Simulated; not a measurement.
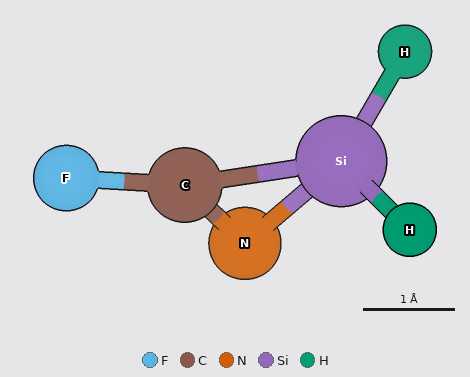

Figure 1. The starting structure (ball-and-stick view, seen at a tilt).

**Run report: CH₂FNSi (charge −1), geometry relaxation (part 1 of 2)**

CH₂FNSi, charge −1, multiplicity 2, computed with PBE0/def2-SVP, UKS.

The geometry comes from this level: PBE0-D4/def2-TZVP. Figures and captions count atoms from 1; the log counts them from 0 in places.

**Input**
```yaml
crystal:
  periodic: [false, false, false]
  atoms:
    - {symbol: F, position_ang: [1.423100, -1.608300, 0.851500]}
    - {symbol: C, position_ang: [0.513000, -0.815400, 0.333600]}
    - {symbol: "N", position_ang: [-0.624100, -1.110900, -0.124500]}
    - {symbol: Si, position_ang: [-0.284400, 0.654600, -0.233900]}
    - {symbol: H, position_ang: [0.001700, 1.243400, -1.557500]}
    - {symbol: H, position_ang: [-0.987300, 1.572700, 0.684600]}
basis:
  gaussian: {orbitals: def2-SVP}
total_charge: -1
magnetization: {spin_polarized: true, initial_magnetization: 1}
hamiltonian: {xc: pbe0}
relax: {}
```

Command:
```bash
dft run job.yaml --threads 1 --pin off --max-ram 3480MiB --events-out events.jsonl --progress --plain --runs-dir runs
```

**The program's output**
```
The last accepted step is kept in runs//last_step.txt (removed where the run ends without a failure and the disk answers)
Functional definition: PBE0
  name "PBE0"
  parameter a = 0.25
  parameter kappa = 0.804
  parameter beta = 0.06672455060314922
  exchange = (1 - a)*pbe_x(kappa = kappa, mu = beta*pi^2/3) + a*exact_x
  correlation = pbe_c(beta = beta)
749 factors; integrals over basis functions are off by at most 2.7e-4 eV
mean field evaluation 1: about -13130.8152 eV, gradient 3.3e1 eV
mean field evaluation 2: about -13116.1398 eV, gradient 6.9e1 eV
mean field evaluation 4: about -13135.2803 eV, gradient 5.3e0 eV
mean field evaluation 8: about -13135.4104 eV, gradient 1.1e-1 eV
mean field evaluation 16: about -13135.4106 eV, gradient 5.1e-4 eV
mean field -13135.41062806 eV, -482.7174370801 hartree, gradient 3.3e-5 eV, S^2 0.754487; 2 other end points of the search recorded, 0 dependent functions left out
the calculation of the forces begins
reference -13135.41064889 eV, -482.7174378455 hartree; 20, 19 occupied and 50, 51 virtual orbitals, 749 factors
relax step   1: F+E_penalty+E_count = -13135.41062806 eV  Δ(F+E_penalty+E_count) = +0.000e0 eV  max|allowed force component| = 3.103e0 eV/Å  Δτ_max = 0.0000 Å  (55 SCF iters, accepted)
these checks for a lower state are left out or cut short: starts, cluster_reference, orbital_swaps, neighbouring_geometries, increment
749 factors; integrals over basis functions are off by at most 3.2e-4 eV
mean field evaluation 32: about -13135.7548 eV, gradient 1.2e-2 eV
mean field -13135.75482339 eV, -482.7300860251 hartree, gradient 3.1e-5 eV, S^2 0.754494; 0 other end points of the search recorded, 0 dependent functions left out
[... from here on the field's lines of each further geometry are left out, up to the last ...]
relax step   2: F+E_penalty+E_count = -13135.75482339 eV  Δ(F+E_penalty+E_count) = -3.442e-1 eV  max|allowed force component| = 2.299e0 eV/Å  Δτ_max = 0.0975 Å  (38 SCF iters, accepted)
relax step   3: F+E_penalty+E_count = -13136.25829654 eV  Δ(F+E_penalty+E_count) = -5.035e-1 eV  max|allowed force component| = 8.327e-1 eV/Å  Δτ_max = 0.1926 Å  (41 SCF iters, accepted)
relax step   4: F+E_penalty+E_count = -13136.36916888 eV  Δ(F+E_penalty+E_count) = -1.109e-1 eV  max|allowed force component| = 1.630e0 eV/Å  Δτ_max = 0.1476 Å  (37 SCF iters, accepted)
relax step   5: F+E_penalty+E_count = -13136.50940605 eV  Δ(F+E_penalty+E_count) = -1.402e-1 eV  max|allowed force component| = 9.314e-1 eV/Å  Δτ_max = 0.0695 Å  (39 SCF iters, accepted)
relax step   6: F+E_penalty+E_count = -13136.54017674 eV  Δ(F+E_penalty+E_count) = -3.077e-2 eV  max|allowed force component| = 3.925e-1 eV/Å  Δτ_max = 0.0373 Å  (38 SCF iters, accepted)
relax step   7: F+E_penalty+E_count = -13136.53245764 eV  Δ(F+E_penalty+E_count) = +7.719e-3 eV  max|allowed force component| = 1.301e0 eV/Å  Δτ_max = 0.0332 Å  (38 SCF iters, rejected (line search))
relax step   8: F+E_penalty+E_count = -13136.54805630 eV  Δ(F+E_penalty+E_count) = -7.880e-3 eV  max|allowed force component| = 2.126e-1 eV/Å  Δτ_max = 0.0166 Å  (38 SCF iters, accepted)
relax step   9: F+E_penalty+E_count = -13136.55889104 eV  Δ(F+E_penalty+E_count) = -1.083e-2 eV  max|allowed force component| = 9.912e-2 eV/Å  Δτ_max = 0.0543 Å  (36 SCF iters, accepted)
relax step  10: F+E_penalty+E_count = -13136.55985390 eV  Δ(F+E_penalty+E_count) = -9.629e-4 eV  max|allowed force component| = 6.257e-2 eV/Å  Δτ_max = 0.0124 Å  (37 SCF iters, accepted)
relax step  11: F+E_penalty+E_count = -13136.55992748 eV  Δ(F+E_penalty+E_count) = -7.359e-5 eV  max|allowed force component| = 3.885e-2 eV/Å  Δτ_max = 0.0034 Å  (31 SCF iters, accepted)
relax step  12: F+E_penalty+E_count = -13136.55995399 eV  Δ(F+E_penalty+E_count) = -2.651e-5 eV  max|allowed force component| = 2.613e-2 eV/Å  Δτ_max = 0.0022 Å  (31 SCF iters, accepted)
relax step  13: F+E_penalty+E_count = -13136.55998500 eV  Δ(F+E_penalty+E_count) = -3.101e-5 eV  max|allowed force component| = 4.980e-3 eV/Å  Δτ_max = 0.0018 Å  (30 SCF iters, accepted)
relax step  14: F+E_penalty+E_count = -13136.55999081 eV  Δ(F+E_penalty+E_count) = -5.810e-6 eV  max|allowed force component| = 2.967e-3 eV/Å  Δτ_max = 0.0008 Å  (27 SCF iters, accepted)
relax step  15: F+E_penalty+E_count = -13136.55999853 eV  Δ(F+E_penalty+E_count) = -7.717e-6 eV  max|allowed force component| = 3.641e-3 eV/Å  Δτ_max = 0.0017 Å  (26 SCF iters, accepted)
relax step  16: F+E_penalty+E_count = -13136.52577431 eV  Δ(F+E_penalty+E_count) = +3.422e-2 eV  max|allowed force component| = 1.940e0 eV/Å  Δτ_max = 0.1958 Å  (43 SCF iters, rejected (line search))
relax step  17: F+E_penalty+E_count = -13136.56002684 eV  Δ(F+E_penalty+E_count) = -2.832e-5 eV  max|allowed force component| = 5.671e-3 eV/Å  Δτ_max = 0.0046 Å  (31 SCF iters, accepted)
relax step  18: F+E_penalty+E_count = -13136.56007156 eV  Δ(F+E_penalty+E_count) = -4.471e-5 eV  max|allowed force component| = 6.667e-3 eV/Å  Δτ_max = 0.0054 Å  (31 SCF iters, accepted)
relax step  19: F+E_penalty+E_count = -13136.56013036 eV  Δ(F+E_penalty+E_count) = -5.881e-5 eV  max|allowed force component| = 1.210e-2 eV/Å  Δτ_max = 0.0061 Å  (30 SCF iters, accepted)
relax step  20: F+E_penalty+E_count = -13136.56021917 eV  Δ(F+E_penalty+E_count) = -8.881e-5 eV  max|allowed force component| = 1.839e-2 eV/Å  Δτ_max = 0.0073 Å  (31 SCF iters, accepted)
relax step  21: F+E_penalty+E_count = -13136.56037522 eV  Δ(F+E_penalty+E_count) = -1.560e-4 eV  max|allowed force component| = 2.649e-2 eV/Å  Δτ_max = 0.0095 Å  (31 SCF iters, accepted)
relax step  22: F+E_penalty+E_count = -13136.56065878 eV  Δ(F+E_penalty+E_count) = -2.836e-4 eV  max|allowed force component| = 4.130e-2 eV/Å  Δτ_max = 0.0129 Å  (37 SCF iters, accepted)
relax step  23: F+E_penalty+E_count = -13136.56114958 eV  Δ(F+E_penalty+E_count) = -4.908e-4 eV  max|allowed force component| = 6.707e-2 eV/Å  Δτ_max = 0.0177 Å  (37 SCF iters, accepted)
relax step  24: F+E_penalty+E_count = -13136.56190027 eV  Δ(F+E_penalty+E_count) = -7.507e-4 eV  max|allowed force component| = 1.090e-1 eV/Å  Δτ_max = 0.0225 Å  (37 SCF iters, accepted)
relax step  25: F+E_penalty+E_count = -13136.56284232 eV  Δ(F+E_penalty+E_count) = -9.420e-4 eV  max|allowed force component| = 1.529e-1 eV/Å  Δτ_max = 0.0247 Å  (36 SCF iters, accepted)
relax step  26: F+E_penalty+E_count = -13136.52318239 eV  Δ(F+E_penalty+E_count) = +3.966e-2 eV  max|allowed force component| = 2.087e0 eV/Å  Δτ_max = 0.1966 Å  (42 SCF iters, rejected (line search))
relax step  27: F+E_penalty+E_count = -13136.56515748 eV  Δ(F+E_penalty+E_count) = -2.315e-3 eV  max|allowed force component| = 1.238e-1 eV/Å  Δτ_max = 0.0544 Å  (36 SCF iters, accepted)
relax step  28: F+E_penalty+E_count = -13136.56601843 eV  Δ(F+E_penalty+E_count) = -8.609e-4 eV  max|allowed force component| = 1.150e-1 eV/Å  Δτ_max = 0.0241 Å  (37 SCF iters, accepted)
relax step  29: F+E_penalty+E_count = -13136.55986136 eV  Δ(F+E_penalty+E_count) = +6.157e-3 eV  max|allowed force component| = 7.047e-1 eV/Å  Δτ_max = 0.1117 Å  (35 SCF iters, rejected (line search))
relax step  30: F+E_penalty+E_count = -13136.56726705 eV  Δ(F+E_penalty+E_count) = -1.249e-3 eV  max|allowed force component| = 1.548e-2 eV/Å  Δτ_max = 0.0365 Å  (36 SCF iters, accepted)
relax step  31: F+E_penalty+E_count = -13136.56733458 eV  Δ(F+E_penalty+E_count) = -6.752e-5 eV  max|allowed force component| = 1.327e-2 eV/Å  Δτ_max = 0.0082 Å  (32 SCF iters, accepted)
the calculation of the forces begins
reference -13136.56737561 eV, -482.7599467686 hartree; 20, 19 occupied and 50, 51 virtual orbitals, 749 factors
relax step  32: F+E_penalty+E_count = -13136.56735439 eV  Δ(F+E_penalty+E_count) = -1.981e-5 eV  max|allowed force component| = 6.968e-3 eV/Å  Δτ_max = 0.0042 Å  (30 SCF iters, accepted)
```

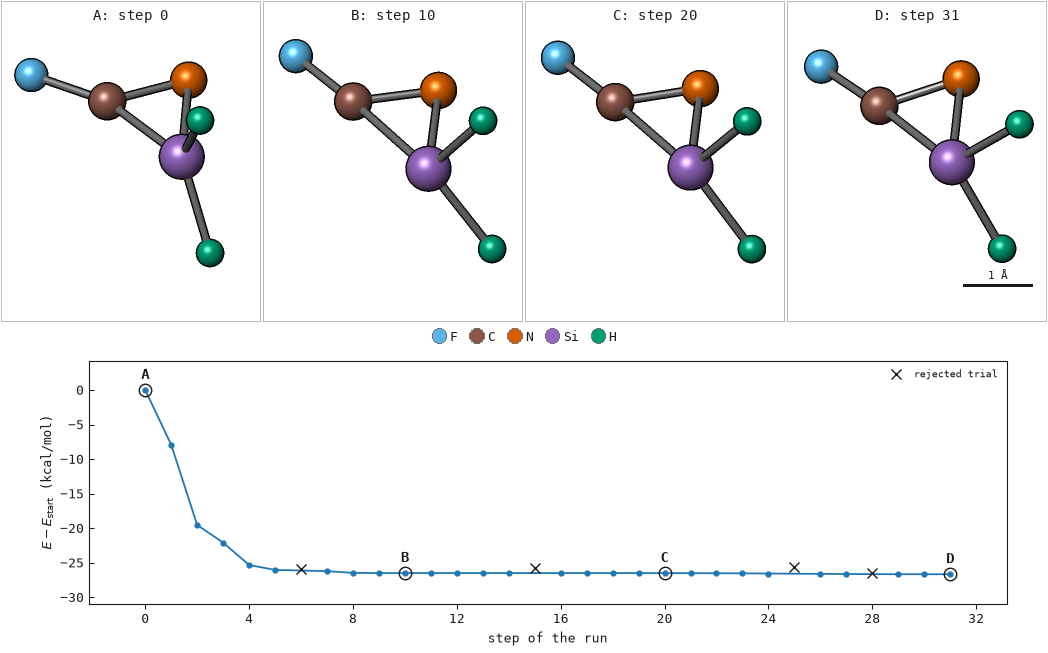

Figure 2. Frames of the relaxation (ball-and-stick view, seen at a tilt) above the curves, on which the letters mark them (the first geometry is step 0 here and step 1 in the log).

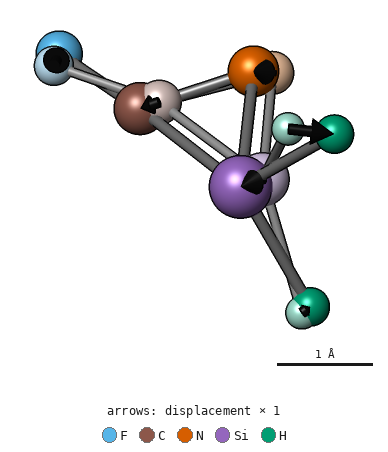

Figure 3. Start (faint) and end (solid) with the displacements as black arrows, at true length (ball-and-stick view, seen at a tilt). The two geometries are laid on each other by the best rigid fit. H6 moves most after the best rigid fit: 0.49 Å. By element the largest moves are H 0.49 Å, F 0.46 Å, Si 0.36 Å, N 0.35 Å, C 0.22 Å. Distances before and after: C2–Si4 1.766 → 1.985 Å, F1–C2 1.313 → 1.405 Å, Si4–H6 1.477 → 1.553 Å, Si4–H5 1.477 → 1.531 Å. Among the angles that change: N3–Si4–H6 118.8° → 103.2°, F1–C2–Si4 160.4° → 174.8°, H5–Si4–H6 113.7° → 101.2°. After 31 geometry steps the energy has fallen by 26.7 kcal/mol. The largest force component goes from 3.1 to 0.007 eV/Å. The line search rejected the trial steps at points 6, 15, 25, 28 (counted from 0) and went back. (Atoms are counted from 1 in the order of the input.)

```
749 factors; integrals over basis functions are off by at most 5.8e-4 eV
mean field -13136.56735439 eV, -482.7599459886 hartree, gradient 1.0e-5 eV, S^2 0.757716; 1 other end points of the search recorded, 0 dependent functions left out
the calculation of the forces begins
reference -13136.56737561 eV, -482.7599467686 hartree; 20, 19 occupied and 50, 51 virtual orbitals, 749 factors
Total energy: -13136.56737561 eV, -482.7599467686 hartree
Atom 0 at     1.390558    -2.045860     0.710886 Å, force    -0.004304    -0.000742     0.000102 eV/Å
Atom 1 at     0.731244    -0.861372     0.341725 Å, force     0.006745     0.001812    -0.001303 eV/Å
Atom 2 at    -0.514256    -0.873994     0.154206 Å, force    -0.002752    -0.005114     0.000729 eV/Å
Atom 3 at    -0.080197     0.901053    -0.076702 Å, force     0.002346     0.006968     0.000442 eV/Å
Atom 4 at    -0.129115     1.173066    -1.582172 Å, force    -0.000383    -0.001611    -0.000131 eV/Å
Atom 5 at    -1.356234     1.643206     0.405858 Å, force    -0.001651    -0.001313     0.000161 eV/Å
Dipole moment:     0.190324    -0.200001     0.064519 e Å
```

**Trajectory as extended XYZ (Å, eV, eV/Å), 32 frames, from step=1 to step=32**
```
6
Properties=species:S:1:pos:R:3:forces:R:3 step=1 energy=-13135.41063
F     1.4231   -1.6083    0.8515    1.4651  -2.2637   0.9792
C     0.5130   -0.8154    0.3336   -0.3336   0.9020  -0.2808
N    -0.6241   -1.1109   -0.1245   -0.3503  -2.0010   0.1398
Si   -0.2844    0.6546   -0.2339   -0.3649   3.1025  -0.6155
H     0.0017    1.2434   -1.5575   -0.0974   0.0936  -0.3625
H    -0.9873    1.5727    0.6846   -0.3189   0.1666   0.1398
6
Properties=species:S:1:pos:R:3:forces:R:3 step=2 energy=-13135.75482
F     1.4299   -1.7041    0.8686    0.5755  -1.4831   0.4727
C     0.5440   -0.8269    0.3489   -0.0486   0.4415  -0.0890
N    -0.5992   -1.0982   -0.1153   -0.2185  -0.8677   0.0320
Si   -0.2406    0.7016   -0.2215    0.7649   2.2992   0.0006
H    -0.0486    1.2663   -1.5911   -0.4758  -0.2150  -0.3455
H    -1.0435    1.5975    0.6642   -0.5974  -0.1749  -0.0709
6
Properties=species:S:1:pos:R:3:forces:R:3 step=3 energy=-13136.25830
F     1.4410   -1.8936    0.9014   -0.5199   0.0277  -0.2330
C     0.6063   -0.8484    0.3793   -0.1780  -0.5336  -0.0014
N    -0.5494   -1.0671   -0.0977    0.6899   0.6821   0.2041
Si   -0.1460    0.7976   -0.1939    0.7849   0.8327   0.2246
H    -0.1516    1.3063   -1.6585   -0.5037  -0.4663   0.1648
H    -1.1582    1.6411    0.6232   -0.2731  -0.5425  -0.3591
6
Properties=species:S:1:pos:R:3:forces:R:3 step=4 energy=-13136.36917
F     1.4229   -2.0395    0.9148   -0.6992   0.9202  -0.4439
C     0.6628   -0.8578    0.4056   -0.8589  -1.0608  -0.2220
N    -0.5014   -1.0050   -0.0856    1.6303   1.1134   0.5542
Si   -0.0356    0.8849   -0.1580   -0.5816  -0.0255  -0.2524
H    -0.2582    1.3121   -1.6838    0.0311  -0.3996   0.6895
H    -1.2485    1.6414    0.5607    0.4785  -0.5477  -0.3254
6
Properties=species:S:1:pos:R:3:forces:R:3 step=5 energy=-13136.50941
F     1.3862   -1.9856    0.8907   -0.3631   0.4542  -0.2271
C     0.6533   -0.8375    0.3984   -0.4270  -0.7739  -0.0743
N    -0.5042   -0.9668   -0.0924    0.9314   0.5843   0.3245
Si   -0.0327    0.8826   -0.1563   -0.1116   0.0209  -0.0523
H    -0.2457    1.2604   -1.6418   -0.0502  -0.1312   0.0952
H    -1.2150    1.5829    0.5553    0.0205  -0.1544  -0.0661
6
Properties=species:S:1:pos:R:3:forces:R:3 step=6 energy=-13136.54018
F     1.3583   -1.9755    0.8768   -0.1059   0.1296  -0.0659
C     0.6587   -0.8321    0.4000   -0.0936  -0.3925   0.0164
N    -0.4925   -0.9314   -0.0925    0.3545   0.2221   0.1237
Si   -0.0183    0.8954   -0.1518   -0.0066  -0.0465   0.0038
H    -0.2517    1.2300   -1.6281   -0.0336   0.0301  -0.1304
H    -1.2125    1.5498    0.5493   -0.1147   0.0572   0.0524
6
Properties=species:S:1:pos:R:3:forces:R:3 step=7 energy=-13136.53246 accepted=F
F     1.3602   -1.9977    0.8800   -0.1856  -0.1782  -0.0551
C     0.6658   -0.8635    0.4080    1.3008   0.5912   0.4846
N    -0.4678   -0.9146   -0.0833   -1.1426  -0.2096  -0.4720
Si   -0.0206    0.9051   -0.1539    0.0713  -0.1458   0.0538
H    -0.2662    1.2430   -1.6386   -0.0280  -0.0270   0.0080
H    -1.2294    1.5639    0.5417   -0.0160  -0.0306  -0.0192
```

The run behind this (6 atoms in its input) needed 1.9 min (wall time) on one thread of Arm Neoverse V2. The host was shared with other jobs. The program was a development build.
